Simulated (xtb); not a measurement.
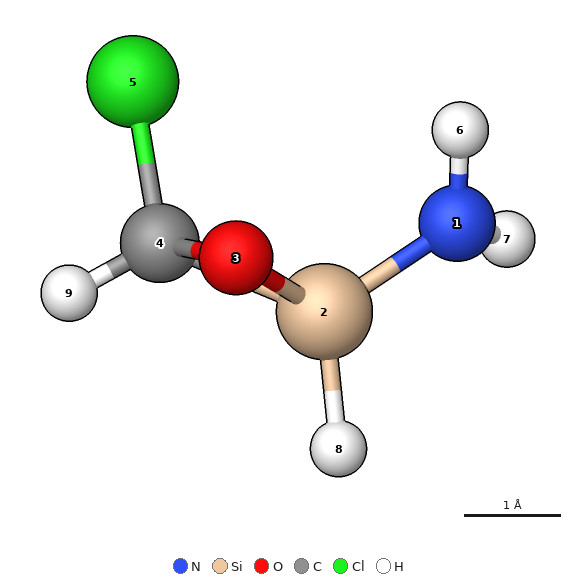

The starting structure (ball-and-stick view, seen at a tilt; atoms are numbered from 1 in the order of the input).

# Geometry relaxation of CH₄ClNOSi (part 1 of 3)

- system: CH₄ClNOSi, SMILES N[SiH]1OC1Cl
- method: GFN1-xTB (xtb 6.7.1)

The geometry comes from this level: GFN2-xTB.

Input file (struc.xyz)
```
9
start
N     -0.268890    -0.784460    -1.482270
Si     0.299600    -0.651330     0.117840
O      1.263200     0.648080     0.429030
C      0.030080     0.860190     1.166400
Cl    -0.890830     2.224100     0.557490
H     -0.304770     0.040140    -2.063190
H     -0.995560    -1.438590    -1.718920
H      0.647270    -1.885680     0.769310
H      0.219900     0.987550     2.224310
```

File xcontrol
```
$chrg 0
$spin 0
$end
```

Run on 1 thread of Intel Xeon @ 2.50GHz (Skylake/Cascade Lake), 189 GiB of memory available, shared host.

Command:
```bash
xtb -o vtight --gfn 1 -I xcontrol -- struc.xyz > xtb.out 2> xtb.err
```

Output
```
* xtb version 6.7.1
   ID    Z sym.   atoms
    1    7 N      1
    2   14 Si     2
    3    8 O      3
    4    6 C      4
    5   17 Cl     5
    6    1 H      6-9

           -------------------------------------------------
          |                Calculation Setup                |
           -------------------------------------------------

          program call               : xtb -o vtight --gfn 1 -I xcontrol -- struc.xyz
          coordinate file            : struc.xyz
          omp threads                :                     1

           -------------------------------------------------
          |                 G F N 1 - x T B                 |
           -------------------------------------------------

      * Hamiltonian:
        H0-scaling (s, p, d)           1.850000    2.250000    2.000000
        zeta-weighting                 0.000000
      * Dispersion:
        s8                             2.400000
        a1                             0.630000
        a2                             5.000000
        s9                             0.000000
      * Repulsion:
        kExp                           1.500000
        rExp                           1.000000
      * Coulomb:
        alpha                          2.000000
        third order                    atomic
        anisotropic                    false
      * Halogen bond correction:
        rad-scale                      1.300000
        damping                        0.440000

          ...................................................
          :                      SETUP                      :
          :.................................................:
          :  # basis functions                  40          :
          :  # atomic orbitals                  38          :
          :  # shells                           20          :
          :  # electrons                        30          :
          :  # halogen bonds                     2          :
          :  max. iterations                   250          :
          :  Hamiltonian                  GFN1-xTB          :
          :  restarted?                      false          :
          :  GBSA solvation                  false          :
          :  PC potential                    false          :
          :  electronic temp.          300.0000000     K    :
          :  accuracy                    1.0000000          :
          :  -> integral cutoff          0.2500000E+02      :
          :  -> integral neglect         0.1000000E-07      :
          :  -> SCF convergence          0.1000000E-05 Eh   :
          :  -> wf. convergence          0.2000000E-04 e    :
          :  Broyden damping             0.4000000          :
          :  net charge                          0          :
          :  unpaired electrons                  0          :
          ...................................................

 iter      E             dE          RMSdq      gap      omega  full diag
   1    -18.4087427 -0.184087E+02  0.722E+00    5.12       0.0  T
   2    -18.4451334 -0.363908E-01  0.436E+00    5.16       1.0  T
   3    -18.4443120  0.821488E-03  0.843E-01    5.01       1.0  T
   4    -18.4453262 -0.101423E-02  0.224E-01    5.18       1.0  T
   5    -18.4459464 -0.620231E-03  0.603E-02    5.10       1.0  T
   6    -18.4459651 -0.186751E-04  0.166E-02    5.11       2.0  T
   7    -18.4459655 -0.377269E-06  0.393E-03    5.11       8.5  T
   8    -18.4459655 -0.786329E-07  0.616E-04    5.11      54.1  T
   9    -18.4459655 -0.776144E-09  0.151E-04    5.11     220.2  T
  10    -18.4459655 -0.184244E-09  0.304E-05    5.11    1095.9  T

   *** convergence criteria satisfied after 10 iterations ***

         #    Occupation            Energy/Eh            Energy/eV
      -------------------------------------------------------------
         1        2.0000           -0.8915344             -24.2599
       ...           ...                  ...                  ...
         9        2.0000           -0.5281835             -14.3726
        10        2.0000           -0.4928442             -13.4110
        11        2.0000           -0.4780351             -13.0080
        12        2.0000           -0.4651819             -12.6582
        13        2.0000           -0.4473000             -12.1717
        14        2.0000           -0.4438101             -12.0767
        15        2.0000           -0.3931472             -10.6981 (HOMO)
        16                         -0.2052530              -5.5852 (LUMO)
        17                         -0.1881909              -5.1209
        18                         -0.1586571              -4.3173
        19                         -0.1276242              -3.4728
        20                         -0.1066663              -2.9025
       ...                                ...                  ...
        38                          1.6206432              44.0999
      -------------------------------------------------------------
                  HL-Gap            0.1878942 Eh            5.1129 eV
             Fermi-level           -0.2992001 Eh           -8.1416 eV

 SCC (total)                   0 d,  0 h,  0 min,  0.023 sec
 SCC setup                      ...        0 min,  0.000 sec (  0.712%)
 Dispersion                     ...        0 min,  0.000 sec (  0.334%)
 classical contributions        ...        0 min,  0.000 sec (  0.132%)
 integral evaluation            ...        0 min,  0.005 sec ( 23.684%)
 iterations                     ...        0 min,  0.006 sec ( 27.426%)
 molecular gradient             ...        0 min,  0.011 sec ( 46.274%)
 printout                       ...        0 min,  0.000 sec (  1.346%)

         :::::::::::::::::::::::::::::::::::::::::::::::::::::
         ::                     SUMMARY                     ::
         :::::::::::::::::::::::::::::::::::::::::::::::::::::
         :: total energy             -18.323158195820 Eh    ::
         :: gradient norm              0.042540281353 Eh/a0 ::
         :: HOMO-LUMO gap              5.112862638940 eV    ::
         ::.................................................::
         :: SCC energy               -18.445965543354 Eh    ::
         :: -> electrostatic           0.055275330888 Eh    ::
         :: repulsion energy           0.125971167091 Eh    ::
         :: dispersion energy         -0.003163819557 Eh    ::
         :: halogen bond corr.         0.000000000000 Eh    ::
         :: add. restraining           0.000000000000 Eh    ::
         :: total charge              -0.000000000000 e     ::
         :::::::::::::::::::::::::::::::::::::::::::::::::::::

      -----------------------------------------------------------
     |                   =====================                   |
     |                        A N C O P T                        |
     |                   =====================                   |
     |               Approximate Normal Coordinate               |
     |                Rational Function Optimizer                |
      -----------------------------------------------------------
      -----------------------------------------------------------
     |                   =====================                   |
     |                        A N C O P T                        |
     |                   =====================                   |
     |               Approximate Normal Coordinate               |
     |                Rational Function Optimizer                |
      -----------------------------------------------------------

          ...................................................
          :                      SETUP                      :
          :.................................................:
          :   optimization level         verytight          :
          :   max. optcycles                   200          :
          :   ANC micro-cycles                  20          :
          :   degrees of freedom                21          :
          :.................................................:
          :   RF solver                   davidson          :
          :   write xtbopt.log                true          :
          :   linear?                        false          :
          :   energy convergence         0.1000000E-06 Eh   :
          :   grad. convergence          0.2000000E-03 Eh/α :
          :   maxmium RF displ.          1.0000000          :
          :   Hlow (freq-cutoff)         0.1000000E-01      :
          :   Hmax (freq-cutoff)         5.0000000          :
          :   S6 in model hess.         20.0000000          :
          ...................................................

generating ANC from exact Hessian ...
Using Lindh-Hessian (1995)
 Shifting diagonal of input Hessian by    1.8634110138251829E-004
 Lowest  eigenvalues of input Hessian
    0.000000    0.000000    0.000000    0.000000    0.000000    0.000000
    0.010000    0.014527    0.022253    0.029965    0.047134    0.063731
    0.098520    0.106302    0.146441    0.148710    0.179312    0.211566
 Highest eigenvalues
    0.849542    1.157486    1.243761    1.417239    1.557501    1.930706

........................................................................
.............................. CYCLE    1 ..............................
........................................................................

 iter      E             dE          RMSdq      gap      omega  full diag
   1    -18.4459655 -0.184460E+02  0.582E-06    5.11       0.0  T
   2    -18.4459655 -0.191847E-12  0.263E-06    5.11   12688.3  T
   3    -18.4459655 -0.248690E-13  0.162E-06    5.11   20551.0  T
     SCC iter.                  ...        0 min,  0.002 sec
     gradient                   ...        0 min,  0.011 sec
 * total energy  :   -18.3231582 Eh     change       -0.7084111E-11 Eh
   gradient norm :     0.0425404 Eh/α   predicted     0.0000000E+00 (-100.00%)
   displ. norm   :     0.2519626 α      lambda       -0.4419368E-02
   maximum displ.:     0.1859890 α      in ANC's #4, #2, #3, ...

........................................................................
.............................. CYCLE    2 ..............................
........................................................................

 iter      E             dE          RMSdq      gap      omega  full diag
   1    -18.4464512 -0.184465E+02  0.108E-01    5.09       0.0  T
   2    -18.4464724 -0.211104E-04  0.555E-02    5.11       1.0  T
   3    -18.4464700  0.233912E-05  0.351E-02    5.10       1.0  T
   4    -18.4464776 -0.757528E-05  0.773E-03    5.11       4.3  T
   5    -18.4464776 -0.132815E-07  0.300E-03    5.11      11.1  T
   6    -18.4464777 -0.666363E-07  0.576E-04    5.11      57.9  T
   7    -18.4464777 -0.544290E-09  0.107E-04    5.11     311.1  T
   8    -18.4464777 -0.486118E-10  0.257E-05    5.11    1296.1  T
     SCC iter.                  ...        0 min,  0.004 sec
     gradient                   ...        0 min,  0.011 sec
 * total energy  :   -18.3262300 Eh     change       -0.3071836E-02 Eh
   gradient norm :     0.0205071 Eh/α   predicted    -0.2349965E-02 ( -23.50%)
   displ. norm   :     0.1686941 α      lambda       -0.1919249E-02
   maximum displ.:     0.0816800 α      in ANC's #4, #1, #6, ...

........................................................................
.............................. CYCLE    3 ..............................
........................................................................

 iter      E             dE          RMSdq      gap      omega  full diag
   1    -18.4463371 -0.184463E+02  0.756E-02    5.25       0.0  T
   2    -18.4463425 -0.541166E-05  0.409E-02    5.26       1.0  T
   3    -18.4463408  0.171445E-05  0.186E-02    5.25       1.8  T
   4    -18.4463436 -0.281334E-05  0.467E-03    5.26       7.1  T
   5    -18.4463436 -0.348549E-07  0.109E-03    5.26      30.6  T
   6    -18.4463436 -0.412898E-08  0.278E-04    5.26     119.8  T
   7    -18.4463436 -0.119417E-09  0.525E-05    5.26     635.2  T
   8    -18.4463436 -0.562750E-11  0.162E-05    5.26    2061.4  T
     SCC iter.                  ...        0 min,  0.005 sec
     gradient                   ...        0 min,  0.011 sec
 * total energy  :   -18.3273185 Eh     change       -0.1088508E-02 Eh
   gradient norm :     0.0138705 Eh/α   predicted    -0.9869341E-03 (  -9.33%)
   displ. norm   :     0.0563366 α      lambda       -0.3856275E-03
   maximum displ.:     0.0241925 α      in ANC's #3, #5, #9, ...

........................................................................
.............................. CYCLE    4 ..............................
........................................................................

 iter      E             dE          RMSdq      gap      omega  full diag
   1    -18.4492222 -0.184492E+02  0.381E-02    5.36       0.0  T
   2    -18.4492269 -0.465240E-05  0.188E-02    5.35       1.8  T
   3    -18.4492275 -0.607414E-06  0.999E-03    5.36       3.3  T
   4    -18.4492277 -0.145779E-06  0.382E-03    5.36       8.7  T
   5    -18.4492278 -0.118721E-06  0.834E-04    5.36      39.9  T
   6    -18.4492278 -0.225873E-08  0.105E-04    5.36     317.4  T
   7    -18.4492278 -0.572626E-10  0.218E-05    5.36    1527.8  T
     SCC iter.                  ...        0 min,  0.004 sec
     gradient                   ...        0 min,  0.011 sec
 * total energy  :   -18.3275917 Eh     change       -0.2731372E-03 Eh
   gradient norm :     0.0081442 Eh/α   predicted    -0.1934260E-03 ( -29.18%)
   displ. norm   :     0.0558172 α      lambda       -0.2043607E-03
   maximum displ.:     0.0292705 α      in ANC's #3, #9, #5, ...

........................................................................
.............................. CYCLE    5 ..............................
........................................................................
```

Run time: the xtb run behind this (9 atoms in its input) took 0.37 s on one thread of Intel Xeon at 2.5 GHz (Skylake/Cascade Lake). The machine was shared with other jobs.
